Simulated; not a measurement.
## LaNi2: single-point calculation

LaNi2 (Fd-3m, 6 atoms in the cell), computed with DFT PBEsol, scalar-relativistic, plane waves, PAW, spin-polarised.

The structure was built on a prototype by a generator; it need not be a known phase. Figures and captions count atoms from 1; the log counts them from 0 in places.

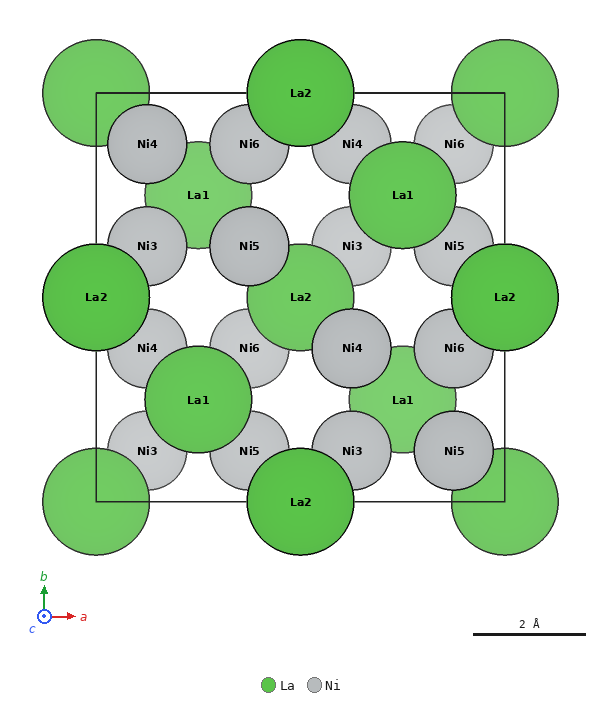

Figure 1. The structure (spheres-only view of the cell 4 times as large as that of the calculation, set on its symmetry axes, along the c axis; atoms are numbered from 1 in the order of the input). An atom can appear more than once, as a periodic image.

### The input
```yaml
crystal:
  lattice:
    - [0.0, 3.66814566, 3.66814566]
    - [3.66814566, 0.0, 3.66814566]
    - [3.66814566, 3.66814566, 0.0]
  atoms:
    - { symbol: La, position: [0.75, 0.75, 0.75] }
    - { symbol: La, position: [0.5, 0.5, 0.5] }
    - { symbol: Ni, position: [0.125, 0.125, 0.125], spin: 0.8 }
    - { symbol: Ni, position: [0.625, 0.125, 0.125], spin: 0.8 }
    - { symbol: Ni, position: [0.125, 0.625, 0.125], spin: 0.8 }
    - { symbol: Ni, position: [0.125, 0.125, 0.625], spin: 0.8 }
basis:
  ecutwfc: 420
kpoints:
  mp_grid: { grid: [4, 4, 4] }
hamiltonian:
  xc: pbesol
scf:
  occupations: { method: gaussian, width: 0.1 }
  lower_state_search: "off"
output:
  forces: true
  stress: true
  eigenvalues: true
  populations: true
magnetization:
  spin_polarized: true
```

Hardware: 8 threads of Intel Xeon (Granite Rapids), 32 GiB of memory available, shared host.

Launch command:
```bash
dft run input.yaml --threads 8 --pin off --max-ram 14336MiB --backend cpu --events-out ev --progress --plain --runs-dir out
```

### What the program printed
```
La: projections on atomic orbitals take those of the free atom [Kr 4d10] 4f0 5s2 5p6 5d1 6s2, of charge +0.00 (hamiltonian.pseudopotentials.projection_atoms); the dataset's partial waves leave at most 1.9e-5 of an orbital's norm unspanned inside its sphere
Engine: dft, x86_64-unknown-linux-gnu
Pseudopotentials: kind: paw
Pseudopotential: La, paw, valence charge 11, recommended cutoff 420 eV (normal), La.paw
Pseudopotential: Ni, paw, valence charge 18, recommended cutoff 420 eV (normal), Ni.paw
Functional definition: PBEsol
  exchange = pbesol_x
  correlation = pbesol_c
Crystal: 6 atoms, lattice volume = 98.712 Å³
Basis set: ecut = 420 eV, 1917 PW (Γ), exchange–correlation on 72×72×72 points (8 copies of the dense FFT grid, shifted against one another)
Bands: 59, of which v1, the nominal top of the filled ones, is band 47 counted from 1 (46 counted from 0)
Symmetry: 48 space group operations
Space group: Fd-3m (ITA 227), of the structure as read, at distance tolerance 4.6e-5 Å
Magnetic group: BNS 227.128 (UNI 1630), of the structure as read, at distance tolerance 4.6e-5 Å
k-points: 8 of 64
Non-local potential: La, projectors of the file, l = 0: 3, l = 1: 2, l = 2: 2, l = 3: 3
Non-local potential: Ni, projectors of the file, l = 0: 3, l = 1: 2, l = 2: 3, l = 3: 1
PAW form: soft (Blöchl's): semilocal exchange-correlation on the pseudo side does not see the compensation charge
PAW frozen core: La, regenerated for the run's functional, and the local potential with it (the file was generated under x = pbe(κ = 0.804, μ = 0.2195149727645171), c = pbe(β = 0.06672455060314922))
PAW frozen core: Ni, regenerated for the run's functional, and the local potential with it (the file was generated under x = pbe(κ = 0.804, μ = 0.2195149727645171), c = pbe(β = 0.06672455060314922))
PAW one-centre angular grid: La, 590 points (default); XC on 64 Gauss nodes
PAW one-centre angular grid: Ni, 590 points (default); XC on 64 Gauss nodes
Initial density: superposition of atomic densities (chi_scale 0.1, normalization cell, long waves kept (reshape's long-wave potential 0.00 eV rms))
Starting moments: Σ|m| = 3.2 μB on 4 of 6 sites
Initial wavefunctions: pseudopotential atomic-orbital guess
Functional: x = pbesol(κ = 0.804, μ = 0.12345679012345678), c = pbesol(β = 0.046)
SCF iter   1: F=—  HF=-35546.449622 eV  |F-HF|=—  |Δ(HF+E_count)|=         —  Δρ=1.34e-1 (↑1.34e-1 ↓8.50e-2)  dr2=3.88e1  dr2_m=7.03e-1  M=1.275 μB ∫|m|=2.202 μB  β_m=0.30  ethr=3.10e-3  ⟨swp⟩=4.9  Hψ=3634  notcnv=0
preconditioner: auto → Kerker (q_TF=auto, 2.706 Å⁻¹)  [metal: Δε(μ)=0.034 eV  Ē_g=6.487 eV  σ=0.100 eV  W_gap=0.19  n_scr=26 (ndim 8)  ℏωp=28.5 eV  f_vac=0.000  D(μ)=5.86/eV (n_scr^D=58)]
spin=Collinear: Kerker preconditioning applied to the charge; magnetization (m = ρ↑ − ρ↓) channel mixes plain (no charge-response kernel on spin).
SCF iter   2: F=—  HF=-35546.265102 eV  |F-HF|=—  |Δ(HF+E_count)|=   1.85e-1  Δρ=1.44e-1 (↑5.09e-2 ↓1.44e-1)  dr2=2.52e1  dr2_m=2.17e0  M=0.350 μB ∫|m|=0.819 μB  β_m=0.30  ethr=3.10e-3  ⟨swp⟩=3.9  Hψ=2451  notcnv=0  defer=76
SCF iter   3: F=—  HF=-35544.056852 eV  |F-HF|=—  |Δ(HF+E_count)|=    2.21e0  Δρ=4.91e-2 (↑2.10e-2 ↓4.91e-2)  dr2=8.37e-1  dr2_m=1.03e0  M=0.240 μB ∫|m|=0.962 μB  β_m=0.30  ethr=3.10e-3  ⟨swp⟩=3.7  Hψ=1893  notcnv=0  defer=104
SCF iter   4: F=—  HF=-35544.221544 eV  |F-HF|=—  |Δ(HF+E_count)|=   1.65e-1  Δρ=2.58e-2 (↑2.58e-2 ↓2.51e-2)  dr2=4.90e-2  dr2_m=5.72e-1  M=0.222 μB ∫|m|=0.884 μB  β_m=0.30  ethr=8.91e-4  ⟨swp⟩=3.2  Hψ=1562  notcnv=0  defer=90
SCF iter   5: F=—  HF=-35544.314756 eV  |F-HF|=—  |Δ(HF+E_count)|=   9.32e-2  Δρ=2.79e-2 (↑1.50e-2 ↓2.79e-2)  dr2=1.67e-1  dr2_m=4.11e-1  M=0.134 μB ∫|m|=0.715 μB  β_m=0.30  ethr=5.21e-5  ⟨swp⟩=2.2  Hψ=1723  notcnv=0  defer=90
SCF iter   6: F=—  HF=-35544.323420 eV  |F-HF|=—  |Δ(HF+E_count)|=   8.66e-3  Δρ=1.82e-2 (↑1.51e-2 ↓1.82e-2)  dr2=1.13e-2  dr2_m=2.49e-1  M=0.115 μB ∫|m|=0.625 μB  β_m=0.30  ethr=5.21e-5  ⟨swp⟩=1.9  Hψ=1183  notcnv=0  defer=90
SCF iter   7: F=—  HF=-35544.340413 eV  |F-HF|=—  |Δ(HF+E_count)|=   1.70e-2  Δρ=1.67e-2 (↑1.67e-2 ↓9.06e-3)  dr2=5.24e-2  dr2_m=1.49e-1  M=0.106 μB ∫|m|=0.557 μB  β_m=0.30  ethr=1.20e-5  ⟨swp⟩=2.0  Hψ=1569  notcnv=0  defer=96
Mixer restart at iter 7: flushing history
spin-set hold released at iteration 7 (site moments contracting): the magnetisation degrees of freedom join the quasi-Newton model from the next iteration; the mixer history was flushed
SCF iter   8: F=—  HF=-35544.348612 eV  |F-HF|=—  |Δ(HF+E_count)|=   8.20e-3  Δρ=1.25e-2 (↑9.39e-3 ↓1.25e-2)  dr2=6.45e-3  dr2_m=1.09e-1  M=0.069 μB ∫|m|=0.461 μB  β_m=0.65  ethr=1.20e-5  ⟨swp⟩=2.0  Hψ=1458  notcnv=0  defer=96
SCF iter   9: F=—  HF=-35544.371262 eV  |F-HF|=—  |Δ(HF+E_count)|=   2.27e-2  Δρ=1.35e-2 (↑1.35e-2 ↓1.57e-3)  dr2=1.67e-1  dr2_m=3.43e-2  M=0.046 μB ∫|m|=0.335 μB  β_m=0.82  ethr=6.86e-6  ⟨swp⟩=2.3  Hψ=1807  notcnv=0  defer=96
SCF iter  10: F=—  HF=-35544.370348 eV  |F-HF|=—  |Δ(HF+E_count)|=   9.14e-4  Δρ=4.38e-3 (↑3.84e-3 ↓4.38e-3)  dr2=5.02e-2  dr2_m=1.38e-4  M=-0.011 μB ∫|m|=0.057 μB  β_m=0.79  ethr=6.86e-6  ⟨swp⟩=2.5  Hψ=1796  notcnv=0  defer=96
SCF iter  11: F=—  HF=-35544.366782 eV  |F-HF|=—  |Δ(HF+E_count)|=   3.57e-3  Δρ=1.53e-3 (↑5.66e-4 ↓1.53e-3)  dr2=3.47e-3  dr2_m=2.16e-4  M=-0.003 μB ∫|m|=0.040 μB  β_m=0.89  ethr=6.86e-6  ⟨swp⟩=2.0  Hψ=1252  notcnv=0  defer=96
SCF iter  12: F=—  HF=-35544.366606 eV  |F-HF|=—  |Δ(HF+E_count)|=   1.75e-4  Δρ=1.65e-4 (↑1.34e-4 ↓1.65e-4)  dr2=1.48e-6  dr2_m=2.01e-5  M=-0.001 μB ∫|m|=0.012 μB  β_m=0.95  ethr=3.69e-6  ⟨swp⟩=1.6  Hψ=1061  notcnv=0  defer=96
SCF iter  13: F=—  HF=-35544.366599 eV  |F-HF|=—  |Δ(HF+E_count)|=   7.80e-6  Δρ=6.51e-5 (↑6.51e-5 ↓1.92e-5)  dr2=4.61e-6  dr2_m=6.09e-7  M=-0.000 μB ∫|m|=0.003 μB  β_m=0.97  ethr=1.58e-9  ⟨swp⟩=3.2  Hψ=1994  notcnv=0  defer=96
iter 14 did not close the SCF: its close was put off for a magnetic moment that had not settled (scf_convergence_deferred on its scf_iter line)
SCF iter  14: F=-35544.366599 eV  HF=-35544.366599 eV  |F-HF|=3.35e-9  |Δ(HF+E_count)|=   1.84e-7  Δρ=5.04e-6 (↑1.92e-6 ↓5.04e-6)  dr2=2.07e-8  dr2_m=7.78e-9  M=-0.000 μB ∫|m|=0.000 μB  β_m=0.99  ethr=1.06e-10  ⟨swp⟩=11.3  Hψ=4850  notcnv=0
iter 15 did not close the SCF: its close was put off for a magnetic moment that had not settled (scf_convergence_deferred on its scf_iter line)
SCF iter  15: F=-35544.366599 eV  HF=-35544.366599 eV  |F-HF|=1.81e-8  |Δ(HF+E_count)|=   1.62e-8  Δρ=3.04e-6 (↑3.04e-6 ↓2.13e-6)  dr2=1.91e-8  dr2_m=3.74e-10  M=-0.000 μB ∫|m|=0.000 μB  β_m=0.95  ethr=2.20e-11  ⟨swp⟩=2.8  Hψ=2807  notcnv=0
SCF iter  16: F=-35544.366599 eV  HF=-35544.366599 eV  |F-HF|=7.28e-12  |Δ(HF+E_count)|=   1.28e-9  Δρ=2.02e-7 (↑2.02e-7 ↓1.17e-7)  dr2=4.26e-11  dr2_m=1.38e-11  M=-0.000 μB ∫|m|=0.000 μB  ethr=2.04e-11  ⟨swp⟩=2.0  Hψ=2661  notcnv=0
WARN: the starting moments were not kept: the SCF closed with an absolute magnetisation of 7.3e-6 μB, where they sum to 3.2 μB in size (4 sites). That is at most 0.1 of that sum. Measured as dr2_m measures the in/out step, that magnetisation stands 7.1e-12 eV from none, at or under the dr2_threshold of 1.0e-7 eV: it is no larger than a step whose dr2_m would equal this threshold. The system may hold no moment; this SCF shows only that its start led to no more than that. To try another start: raise the starting moments (crystal.atoms[].spin, magnetization.per_species, magnetization.initial_magnetization, or on a non-collinear deck that types none of these the spinor_matrix: blocks that start its atoms; where the total moment is fixed, keep their sum and leave initial_magnetization as it is; typed ones take the place of any that the run laid by itself, positive ones on a crystal's lanthanoids without a Hubbard term where scf.initial_density.shell_occupations: [] is typed) or, if the notice of its spin-set hold's release reads "site moments contracting" or "site moments show no strong build", lengthen the hold (scf.mixing.spin_hold: { on: { confirm: 4 } }). Each may lead to a state that holds a moment. A second SCF, from the converged charge density, with the starting moments and any scf.initial_density.shell_occupations laid on it anew, would have followed, and was not run: the deck does not ask for one (magnetization.retry_lost_moments is false, the default). To let it run, set magnetization.retry_lost_moments: true and run the deck again, where that key's refused combinations let it; where memory then withholds it, that run's warning says so.
SCF 1 converged in 16 iterations: F = -35544.366599 eV  dr2 = 4.26e-11
  greatest PAW one-centre occupation: 1.001 electrons in one spin orbital (limit 2), on the Ni atom at site 3 (counted from 0), in its partial waves of l = 1
```

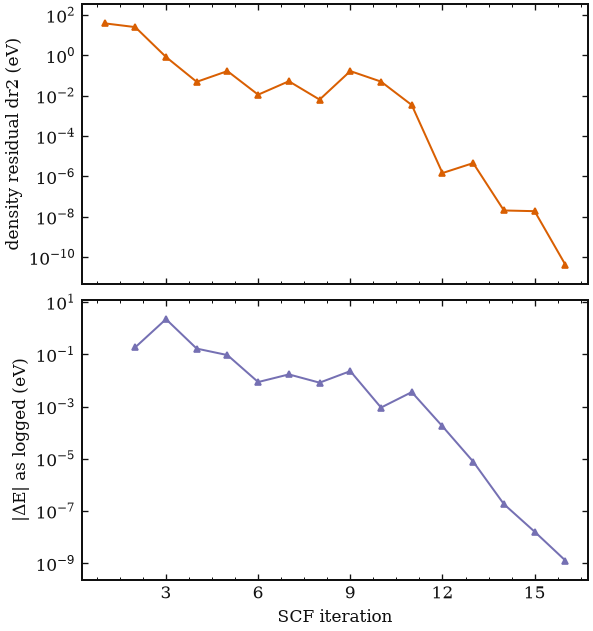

Figure 2. Convergence of the self-consistent field: density residual dr2 and size of the energy change against the SCF iteration. The residual falls unevenly and jumps up by a factor of two or more 4 times on the way down.

```
SCF converged after 16 iterations
Magnetization: -0.0000 μB (47.0000 up, 47.0000 down)
Absolute magnetization: 0.0000 μB (∫|ρ↑−ρ↓|, with the PAW one-centre terms)
Spin contamination: 0.0000 ħ² per cell (⟨S²⟩ above its minimum at these occupations)
Per-site moments (μB) at R_I (Å): [(-8.557945962449451e-7, 1.2546046044046526), (-8.557945960817697e-7, 1.2546046044046526), (7.621132094528513e-7, 1.0699304016084765), (7.621132093532289e-7, 1.0699304016084765), (7.62113209529086e-7, 1.0699304016084765), (7.621132094160435e-7, 1.0699304016084765)]
Free energy (F): -35544.366599 eV
Harris-Foulkes:  -35544.366599 eV  (|F-HF|=7.28e-12)
Internal energy: -35544.352228 eV  (E = F + TS)
E sigma→0 (E₀):  -35544.359413 eV
Entropy (-TS):   -0.014371 eV (-2.395 meV/atom)
Fermi energy:    16.363920 eV
--- Per-component energies (eV) ---
  E_band       = -1215.947067
  E_kinetic    = 1528.175237
  E_local      = -17947.251466  (includes V_loc(G=0)·N_el)
  E_nonlocal   = 2747.685074
  E_hartree    = 7715.273736
  E_xc         = -616.912656
  E_vxc        = -734.921205  (∫ρ·V_xc dr)
  E_paw        = -17046.363844  (= ΣΔE_a)
  E_vpaw       = -2240.184855  (= ΣTr[D̂ρ^β])
  E_aug_tail   = 0.002074  (compensation charges beyond the density's cutoff)
  E_ewald      = -11926.088557
  E_core_change = 1.128174  (= ΣΔE_core)
  E_smearing   = -0.014371  (= −TS)
  E_closure    = -0.000000  (closes the sum)
  Σ components = -35544.366599   (vs F -35544.366599, Δ=0.00e0)
--- Forces (eV/Å), atoms counted from 1 ---
  atom   1  La    -0.00000000    -0.00000000     0.00000000
  atom   2  La    -0.00000000    -0.00000000     0.00000000
  atom   3  Ni     0.00000000    -0.00000000    -0.00000000
  atom   4  Ni     0.00000000    -0.00000000    -0.00000000
  atom   5  Ni     0.00000000    -0.00000000    -0.00000000
  atom   6  Ni     0.00000000    -0.00000000     0.00000000
  max |Σ_I F_I| component: 2.89e-18 eV/Å
--- Stress (GPa, compression-positive) ---
       -4.778753       0.000000      -0.000000
        0.000000      -4.778753      -0.000000
       -0.000000       0.000000      -4.778753
  P = ⅓ Tr σ = -4.7788 GPa (-47.788 kbar)
--- Band table (eV; the first three rows and the last of 16) ---
  k-point 0 ↑: bands = ["-86.3330", "-86.3201", "-86.3201", "-86.3201", "-46.9738", "-46.9000", "-46.9000", "-46.9000", "-46.8696", "-46.8696", "-46.8363", "-46.8363", "-46.8363", "-46.8290", "-46.8290", "-46.8290", "-16.1363", "-15.3665", "-0.3794", "-0.3794", "-0.3794", "0.8654", "0.8654", "0.8654", "9.8170", "12.8494", "12.8494", "12.8494", "13.1892", "13.9190", "13.9190", "14.3732", "14.3732", "14.3732", "14.7590", "14.7590", "15.1788", "15.1788", "15.1788", "15.2396", "15.2396", "15.2396", "15.2943", "15.2943", "16.1377", "16.1377", "16.1377", "16.6149", "16.9231", "16.9231", "16.9231", "18.1120", "18.1120", "18.1120", "18.5231", "18.5537", "18.5537", "18.5537", "18.8673"]
  k-point 1 ↑: bands = ["-86.3316", "-86.3214", "-86.3201", "-86.3201", "-46.9635", "-46.8992", "-46.8960", "-46.8960", "-46.8666", "-46.8666", "-46.8477", "-46.8400", "-46.8400", "-46.8324", "-46.8324", "-46.8290", "-16.0587", "-15.4524", "-0.4670", "-0.4670", "-0.4267", "0.8953", "0.9776", "0.9776", "10.5399", "12.7988", "12.7988", "12.9569", "13.4884", "13.9613", "13.9753", "13.9753", "14.0674", "14.0674", "14.8509", "14.8509", "14.9323", "15.0299", "15.0299", "15.1108", "15.1946", "15.2558", "15.2558", "15.4591", "15.4591", "16.1377", "16.2055", "16.3085", "16.3085", "16.9955", "16.9955", "18.2171", "18.2171", "18.5626", "18.6044", "18.6044", "18.6575", "18.8923", "19.0002"]
  k-point 2 ↑: bands = ["-86.3298", "-86.3233", "-86.3201", "-86.3201", "-46.9511", "-46.8970", "-46.8919", "-46.8919", "-46.8623", "-46.8569", "-46.8569", "-46.8527", "-46.8527", "-46.8335", "-46.8335", "-46.8290", "-15.9498", "-15.5696", "-0.5418", "-0.5418", "-0.5192", "0.9989", "1.0761", "1.0761", "11.5551", "12.5684", "12.8680", "12.8680", "13.4205", "14.0142", "14.0943", "14.0943", "14.1993", "14.1993", "14.2214", "14.2815", "14.2815", "14.4759", "14.8296", "14.8296", "15.1513", "15.2303", "15.2303", "15.4536", "15.4536", "16.1376", "16.4617", "16.4617", "16.9009", "17.1626", "17.1626", "18.3124", "18.5673", "18.5673", "18.5799", "18.7700", "18.7951", "18.7951", "19.0384"]
  k-point 7 ↓: bands = ["-86.3265", "-86.3265", "-86.3201", "-86.3201", "-46.9261", "-46.9261", "-46.8816", "-46.8816", "-46.8631", "-46.8631", "-46.8554", "-46.8554", "-46.8411", "-46.8411", "-46.8376", "-46.8376", "-15.7623", "-15.7623", "-0.7653", "-0.7653", "0.2516", "0.2516", "1.3089", "1.3089", "11.8771", "11.8771", "13.5511", "13.5511", "13.6770", "13.6770", "13.8699", "13.8699", "14.2025", "14.2025", "14.2379", "14.2379", "14.5351", "14.5351", "14.6083", "14.6083", "15.0847", "15.0847", "15.2007", "15.2007", "15.5146", "15.5146", "16.7409", "16.7409", "17.3217", "17.3217", "17.9491", "17.9491", "18.4978", "18.4978", "18.6033", "18.6033", "19.0137", "19.0137", "19.1521"]
--- Löwdin populations: 6 sites ---
  site symbol       q [e]    m [muB]
     0     La     11.3991    -0.0000
     1     La     11.3991    -0.0000
     2     Ni     17.6237     0.0000
     3     Ni     17.6237     0.0000
     4     Ni     17.6237     0.0000
     5     Ni     17.6237     0.0000
  spilling = 0.007520 (of n_electrons = 94.000000)
```

### File populations.tsv
```
# site	symbol	l	j	q_up	q_dn
# orbitals = lowdin
# n_electrons = 94.000000
# spilling = 0.007520
# projection_atom_La: [Kr 4d10] 4f0 5s2 5p6 5d1 6s2
0	La	0_5S	-	0.935134	0.935135
0	La	0_6S	-	0.340666	0.340666
0	La	1_5P	-	2.911245	2.911245
0	La	2_5D	-	1.358026	1.358028
0	La	3_4F	-	0.154456	0.154456
1	La	0_5S	-	0.935134	0.935135
1	La	0_6S	-	0.340666	0.340666
1	La	1_5P	-	2.911245	2.911245
1	La	2_5D	-	1.358026	1.358028
1	La	3_4F	-	0.154456	0.154456
2	Ni	0_3S	-	0.995322	0.995322
2	Ni	0_4S	-	0.380857	0.380857
2	Ni	1_3P	-	2.996914	2.996914
2	Ni	2_3D	-	4.438781	4.438780
3	Ni	0_3S	-	0.995322	0.995322
3	Ni	0_4S	-	0.380857	0.380857
3	Ni	1_3P	-	2.996914	2.996914
3	Ni	2_3D	-	4.438781	4.438780
4	Ni	0_3S	-	0.995322	0.995322
4	Ni	0_4S	-	0.380857	0.380857
4	Ni	1_3P	-	2.996914	2.996914
4	Ni	2_3D	-	4.438781	4.438780
5	Ni	0_3S	-	0.995322	0.995322
5	Ni	0_4S	-	0.380857	0.380857
5	Ni	1_3P	-	2.996914	2.996914
5	Ni	2_3D	-	4.438781	4.438780
```

### Results in brief

```json
{"quantity": "outcome", "value": "converged"}
{"quantity": "space group (tolerance 0.01 Å)", "value": "Fd-3m (227)"}
{"quantity": "electrons treated", "value": "94"}
{"quantity": "free energy", "value": "−35544.3666 eV"}
{"quantity": "Fermi energy", "value": "16.364 eV"}
{"quantity": "gap on the k-point mesh", "value": "none (metallic)"}
{"quantity": "net moment of the cell", "value": "0.00 μB"}
{"quantity": "integrated absolute moment", "value": "0.00 μB"}
{"quantity": "pressure", "value": "−4.78 GPa"}
{"quantity": "largest force (length of the vector)", "value": "under 0.001 eV/Å"}
{"quantity": "wall time", "value": "1.4 s (CPU time 7.6 s)"}
{"quantity": "peak memory", "value": "0.59 GiB"}
```

### Notes

The electronic state found may not be the lowest one. The program warns: some starting moments were not kept.
